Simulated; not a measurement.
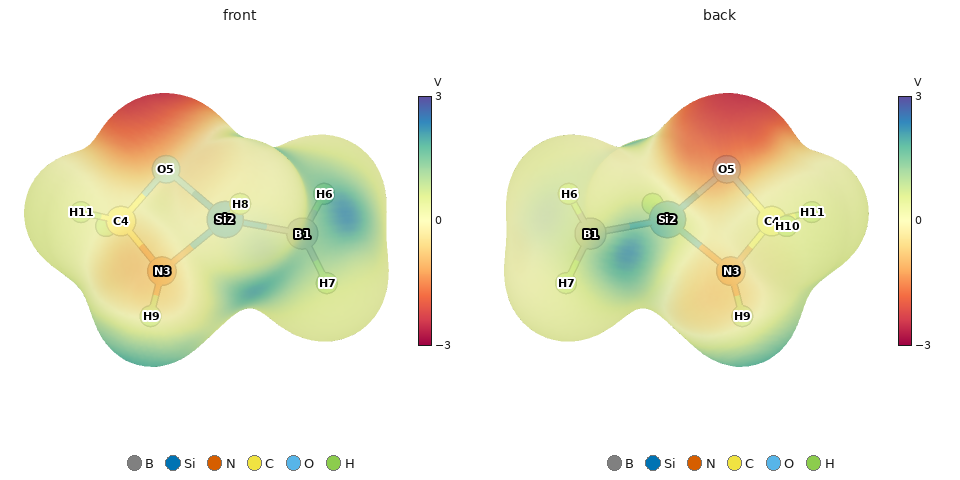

Figure. CH6BNOSi (SMILES B[SiH]1NCO1). The electrostatic potential painted on the density surface at 0.002 e/bohr³, seen from the front and from behind; the colour scale runs from red (negative) to blue (positive).

These are results of an electronic-structure code, RKS B3LYP/6-31G, not measurements.

```yaml
atoms:
  - { symbol: B, position_ang: [-2.1415, -0.2351, 0.0763] }
  - { symbol: Si, position_ang: [-0.1974, -0.6846, 0.3714] }
  - { symbol: N, position_ang: [0.6687, -1.3971, -1.0259] }
  - { symbol: C, position_ang: [0.9227, -2.6710, -0.3269] }
  - { symbol: O, position_ang: [0.2185, -2.3434, 0.9425] }
  - { symbol: H, position_ang: [-3.0036, -0.6867, 0.7650] }
  - { symbol: H, position_ang: [-2.4518, 0.4891, -0.8213] }
  - { symbol: H, position_ang: [0.5216, 0.3813, 1.1810] }
  - { symbol: H, position_ang: [0.9641, -1.1687, -1.9593] }
  - { symbol: H, position_ang: [0.4623, -3.5455, -0.8010] }
  - { symbol: H, position_ang: [1.9813, -2.8682, -0.1181] }
```

Which sites attract a positive test charge, and which a negative one?

A positive charge is drawn to the negative regions and a negative charge to the positive ones. The most negative region (about −2.4 V, or −55 kcal/mol for a unit charge) lies over O5, the most positive (about +2.2 V, or +51 kcal/mol for a unit charge) over B1. O5 is a likely acceptor of a hydrogen bond.

Cost: the B3LYP/6-31G relaxation behind this (11 atoms in its input) took 93 s on one thread of Arm Neoverse V1, with a peak memory of 0.19 GiB. Command: `dft run input.yaml --threads 1 --pin off --max-ram 2048MiB --backend cpu --events-out ev --progress --plain --runs-dir out`. The host was shared, and the program was a development build.
